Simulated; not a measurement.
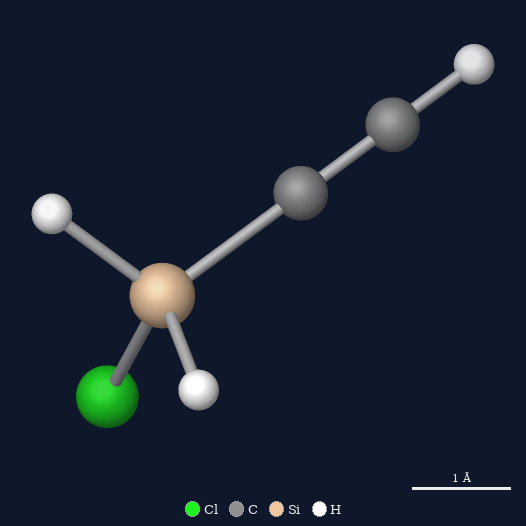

Every bond is drawn as one stick, whatever its order.

Which formula does it have?

C2H3ClSi, 7 atoms: 2 carbon, 3 hydrogen, 1 chlorine and 1 silicon.

How many bonds of each kind are drawn?

2 Si–H, 1 C–Si, 1 Cl–Si, 1 C–H, 1 C–C. Sticks follow a distance rule.

How many sets of symmetry-equivalent atoms are there?

6: 1 Cl, 1 C, 1 Si, 1 C, 2 H, 1 H.

Which point group does it belong to?

Cs.

More results for the same structure follow; atom numbers are the same in all pictures, views and colours differ. The geometry was computed by an optimisation with PBE0-D4/def2-TZVP. No frequency run is at hand to confirm it as a minimum.

## Electronic properties

No frequency run is at hand to confirm it as a minimum. Properties computed with RKS PBE0-D4/def2-TZVPP.

What is the dispersion correction?

−12.6 kJ/mol.

Give the HOMO–LUMO gap at this level.

7.74 eV.

Estimate the HOMO energy (Kohn–Sham orbital).

−8.55 eV.

## Dipole moment

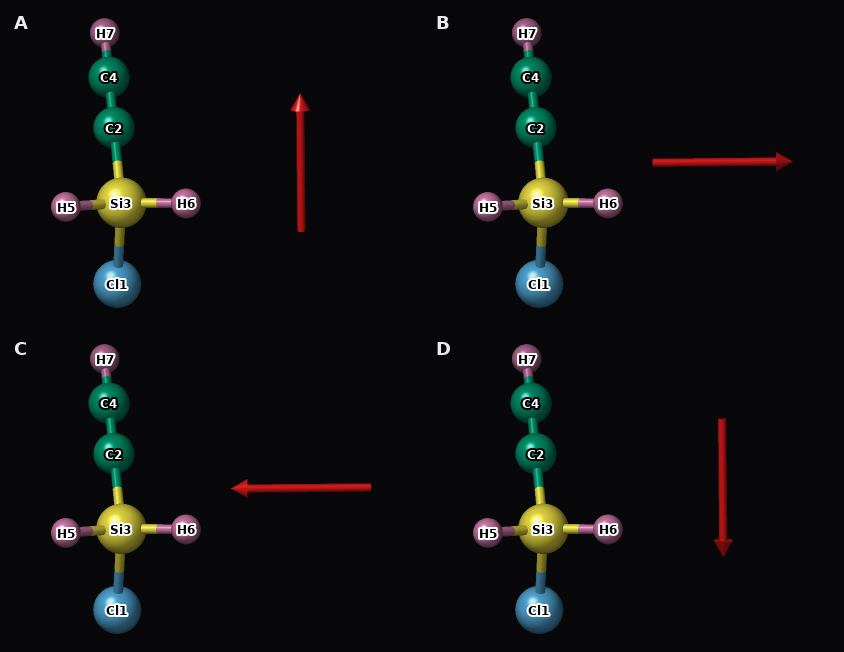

The same molecule four times, each with an arrow. No frequency run is at hand to confirm it as a minimum. Properties computed with RKS PBE0-D4/def2-TZVP.

Which arrow points along the dipole moment, from the negative to the positive end?

A. The dipole moment is 1.57 D; it points from the side of Cl1 to the side of H7 (the outermost atoms at the two ends).

## Charges

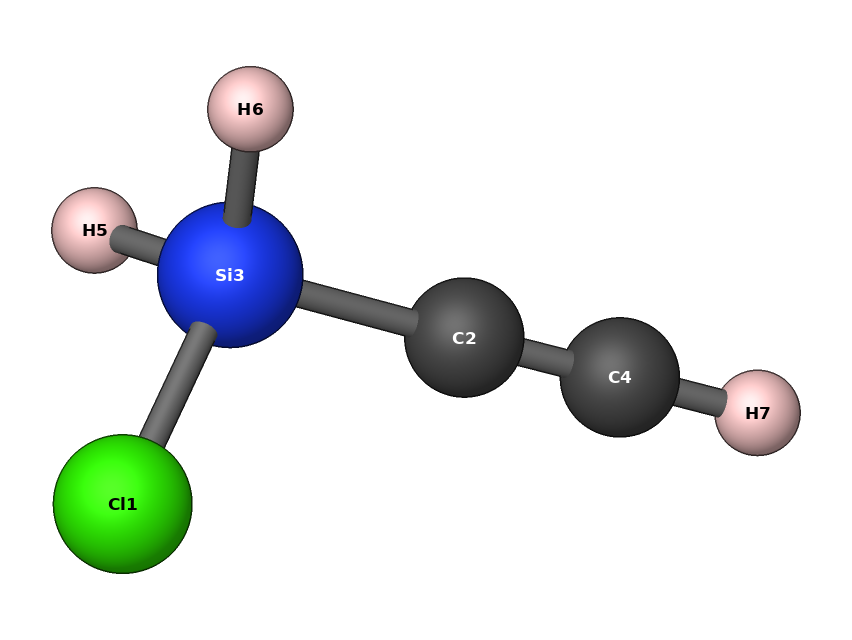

The questions are on Mulliken charges. No frequency run is at hand to confirm it as a minimum. Level of theory: RKS PBE0-D4/def2-TZVP.

Which atom carries the highest charge (most positive or least negative)?

Si3 (0.41 e).

And the lowest?

Cl1 (−0.23 e).

List the Mulliken charges.

| atom | value (e) |
| --- | --- |
| Cl1 | −0.23 |
| C2 | −0.16 |
| Si3 | 0.41 |
| C4 | −0.18 |
| H5 | −0.01 |
| H6 | −0.01 |
| H7 | 0.19 |

Mulliken values depend strongly on the basis set and can even reverse the polarity of a bond.

Wall-clock times with 7 atoms in the input: PBE0-D4/def2-TZVPP, 3 s; PBE0-D4/def2-TZVP, 20 s. They ran on 2 threads of Arm Neoverse V2. Launch command: `dft run in.yaml --threads 2 --pin off --events-out ev --progress --plain --max-ram 4352MiB`. Each time covers all that its run computed. The hosts were shared, and the program was a development build.
